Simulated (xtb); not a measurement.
# Si₃AsH₉: frequency calculation (part 1 of 2)

System: Si₃AsH₉ (As(SiH3)3).
Method: GFN2-xTB (xtb 6.7.1).

The geometry was optimised with GFN2-xTB.

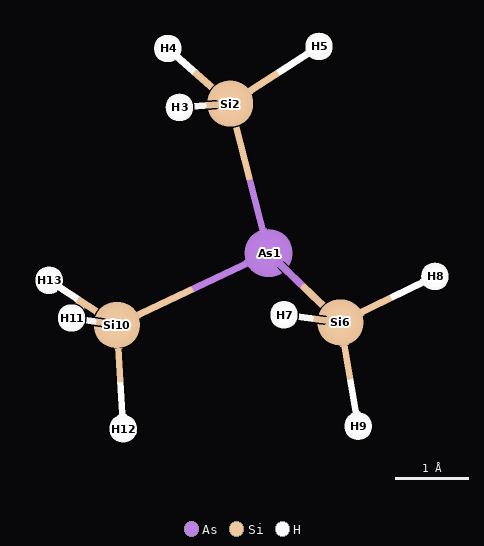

*The structure as given in the input (ball-and-stick view, seen at a tilt; atoms are numbered from 1 in the order of the input).*

Bond lengths as drawn: As–Si 2.32 Å and H–Si 1.47 Å.

**The input (input.xyz)**
```
13
As(SiH3)3
As     0.01957     0.01518     1.21158
Si     2.02267    -0.00513     0.04338
H      1.89428    -0.01807    -1.42296
H      2.81037    -1.18998     0.41196
H      2.82134     1.17898     0.39012
Si    -1.00477     1.75868     0.07628
H     -0.97602     1.65547    -1.39180
H     -0.36206     3.03351     0.42566
H     -2.41779     1.85713     0.46847
Si    -1.01471    -1.75041     0.12030
H     -0.99547    -1.67911    -1.34982
H     -2.42535    -1.83764     0.52368
H     -0.37206    -3.01860     0.49318
```

**File xcontrol**
```
$chrg 0
$spin 0
$symmetry
   desy=0.3
$end
```

Machine: 1 thread of AMD EPYC (Zen 5), 16 GiB of memory available, shared host.

Run as:
```bash
xtb input.xyz --input xcontrol --hess > out.txt
```

**The program's output**
```
* xtb version 6.7.1
   ID    Z sym.   atoms
    1   33 As     1
    2   14 Si     2, 6, 10
    3    1 H      3-5, 7-9, 11-13

           -------------------------------------------------
          |                Calculation Setup                |
           -------------------------------------------------

          program call               : xtb input.xyz --input xcontrol --hess
          coordinate file            : input.xyz
          omp threads                :                     1

           -------------------------------------------------
          |                 G F N 2 - x T B                 |
           -------------------------------------------------

      * Hamiltonian:
        H0-scaling (s, p, d)           1.850000    2.230000    2.230000
        zeta-weighting                 0.500000
      * Dispersion:
        s8                             2.700000
        a1                             0.520000
        a2                             5.000000
        s9                             5.000000
      * Repulsion:
        kExp                           1.500000    1.000000
        rExp                           1.000000
      * Coulomb:
        alpha                          2.000000
        third order                    shell-resolved
        anisotropic                    true
        a3                             3.000000
        a5                             4.000000
        cn-shift                       1.200000
        cn-exp                         4.000000
        max-rad                        5.000000

          ...................................................
          :                      SETUP                      :
          :.................................................:
          :  # basis functions                  49          :
          :  # atomic orbitals                  45          :
          :  # shells                           21          :
          :  # electrons                        26          :
          :  max. iterations                   250          :
          :  Hamiltonian                  GFN2-xTB          :
          :  restarted?                      false          :
          :  GBSA solvation                  false          :
          :  PC potential                    false          :
          :  electronic temp.          300.0000000     K    :
          :  accuracy                    1.0000000          :
          :  -> integral cutoff          0.2500000E+02      :
          :  -> integral neglect         0.1000000E-07      :
          :  -> SCF convergence          0.1000000E-05 Eh   :
          :  -> wf. convergence          0.1000000E-03 e    :
          :  Broyden damping             0.4000000          :
          :  net charge                          0          :
          :  unpaired electrons                  0          :
          ...................................................

 iter      E             dE          RMSdq      gap      omega  full diag
   1    -11.8845654 -0.118846E+02  0.756E+00    5.39       0.0  T
   2    -12.1404983 -0.255933E+00  0.569E+00    3.36       1.0  T
   3    -12.2527853 -0.112287E+00  0.200E+00    4.38       1.0  T
   4    -12.2536765 -0.891241E-03  0.747E-01    4.47       1.0  T
   5    -12.2534425  0.234026E-03  0.387E-01    4.49       1.0  T
   6    -12.2539463 -0.503747E-03  0.155E-01    4.44       1.0  T
   7    -12.2539853 -0.390594E-04  0.457E-02    4.45       1.0  T
   8    -12.2539898 -0.448368E-05  0.291E-02    4.45       1.0  T
   9    -12.2539934 -0.361024E-05  0.649E-03    4.44       4.3  T
  10    -12.2539933  0.140506E-06  0.736E-03    4.44       3.8  T
  11    -12.2539935 -0.200836E-06  0.105E-03    4.45      26.4  T
  12    -12.2539935 -0.196575E-08  0.557E-04    4.45      49.8  T
  13    -12.2539935 -0.684434E-09  0.203E-04    4.45     136.5  T

   *** convergence criteria satisfied after 13 iterations ***

         #    Occupation            Energy/Eh            Energy/eV
      -------------------------------------------------------------
         1        2.0000           -0.7307884             -19.8858
       ...           ...                  ...                  ...
         7        2.0000           -0.4336685             -11.8007
         8        2.0000           -0.4303969             -11.7117
         9        2.0000           -0.4303477             -11.7104
        10        2.0000           -0.4289911             -11.6734
        11        2.0000           -0.3795519             -10.3281
        12        2.0000           -0.3794886             -10.3264
        13        2.0000           -0.3592279              -9.7751 (HOMO)
        14                         -0.1958763              -5.3301 (LUMO)
        15                         -0.1958368              -5.3290
        16                         -0.1940681              -5.2809
        17                         -0.1939217              -5.2769
        18                         -0.1879811              -5.1152
       ...                                ...                  ...
        45                          1.5309837              41.6602
      -------------------------------------------------------------
                  HL-Gap            0.1633516 Eh            4.4450 eV
             Fermi-level           -0.2775521 Eh           -7.5526 eV

 SCC (total)                   0 d,  0 h,  0 min,  0.008 sec
 SCC setup                      ...        0 min,  0.000 sec (  0.976%)
 Dispersion                     ...        0 min,  0.000 sec (  0.472%)
 classical contributions        ...        0 min,  0.000 sec (  0.246%)
 integral evaluation            ...        0 min,  0.001 sec ( 14.795%)
 iterations                     ...        0 min,  0.004 sec ( 55.017%)
 molecular gradient             ...        0 min,  0.002 sec ( 27.677%)
 printout                       ...        0 min,  0.000 sec (  0.688%)

         :::::::::::::::::::::::::::::::::::::::::::::::::::::
         ::                     SUMMARY                     ::
         :::::::::::::::::::::::::::::::::::::::::::::::::::::
         :: total energy             -12.160374768826 Eh    ::
         :: gradient norm              0.000106027767 Eh/a0 ::
         :: HOMO-LUMO gap              4.445022924971 eV    ::
         ::.................................................::
         :: SCC energy               -12.253966087138 Eh    ::
         :: -> isotropic ES            0.030241303221 Eh    ::
         :: -> anisotropic ES          0.004861709900 Eh    ::
         :: -> anisotropic XC          0.007979505514 Eh    ::
         :: -> dispersion             -0.012060207893 Eh    ::
         :: repulsion energy           0.093591318312 Eh    ::
         :: add. restraining           0.000000000000 Eh    ::
         :: total charge               0.000000000000 e     ::
         :::::::::::::::::::::::::::::::::::::::::::::::::::::

           -------------------------------------------------
          |                Numerical Hessian                |
           -------------------------------------------------
step length          :   0.00500
SCC accuracy         :   0.30000
Hessian scale factor :   1.00000
frozen atoms in %    :   0.00000    0
RMS gradient         :   0.00011
estimated CPU  time      0.01 min

writing file <hessian>.

 projected vibrational frequencies (cm⁻¹)
eigval :       -0.00    -0.00    -0.00     0.00     0.00     0.00
eigval :       80.17    80.68    96.91    98.21    98.70   108.79
eigval :      347.19   362.75   362.89   433.66   436.59   436.77
eigval :      481.99   482.86   483.02   771.58   771.75   794.43
eigval :      794.61   805.42   809.48   820.62   820.69   824.71
eigval :     2159.57  2159.71  2177.60  2181.34  2189.25  2189.35
eigval :     2198.14  2198.53  2198.73
           -------------------------------------------------
          |                Property Printout                |
           -------------------------------------------------

    * Orbital Energies and Occupations

         #    Occupation            Energy/Eh            Energy/eV
      -------------------------------------------------------------
         1        2.0000           -0.7307878             -19.8857
         2        2.0000           -0.7024896             -19.1157
         3        2.0000           -0.7023816             -19.1128
         4        2.0000           -0.5504715             -14.9791
         5        2.0000           -0.4359465             -11.8627
         6        2.0000           -0.4337155             -11.8020
         7        2.0000           -0.4336681             -11.8007
         8        2.0000           -0.4303966             -11.7117
         9        2.0000           -0.4303473             -11.7103
        10        2.0000           -0.4289907             -11.6734
        11        2.0000           -0.3795516             -10.3281
        12        2.0000           -0.3794883             -10.3264
        13        2.0000           -0.3592279              -9.7751 (HOMO)
        14                         -0.1958756              -5.3300 (LUMO)
        15                         -0.1958361              -5.3290
        16                         -0.1940674              -5.2808
        17                         -0.1939210              -5.2769
        18                         -0.1879802              -5.1152
        19                         -0.1610417              -4.3822
        20                         -0.1586737              -4.3177
        21                         -0.1549625              -4.2167
        22                         -0.1548654              -4.2141
        23                         -0.1091170              -2.9692
        24                         -0.1090557              -2.9676
       ...                                ...                  ...
        45                          1.5309836              41.6602
      -------------------------------------------------------------
                  HL-Gap            0.1633523 Eh            4.4450 eV
             Fermi-level           -0.2775517 Eh           -7.5526 eV

     #   Z          covCN         q      C6AA      α(0)
     1  33 As       2.780    -0.210   220.655    27.231
     2  14 Si       3.681     0.426    99.126    19.075
     3   1 H        0.916    -0.122     6.422     3.964
     4   1 H        0.917    -0.117     6.195     3.893
     5   1 H        0.917    -0.117     6.193     3.892
     6  14 Si       3.680     0.426    99.128    19.075
     7   1 H        0.916    -0.122     6.422     3.964
     8   1 H        0.917    -0.117     6.193     3.892
     9   1 H        0.917    -0.117     6.193     3.892
    10  14 Si       3.680     0.426    99.128    19.075
    11   1 H        0.916    -0.122     6.420     3.963
    12   1 H        0.917    -0.117     6.191     3.892
    13   1 H        0.917    -0.117     6.196     3.893

 Mol. C6AA /au·bohr⁶  :       4487.701345
 Mol. C8AA /au·bohr⁸  :     211677.335540
 Mol. α(0) /au        :        119.700457

Wiberg/Mayer (AO) data.
largest (>0.10) Wiberg bond orders for each atom

 ---------------------------------------------------------------------------
     #   Z sym  total        # sym  WBO       # sym  WBO       # sym  WBO
```
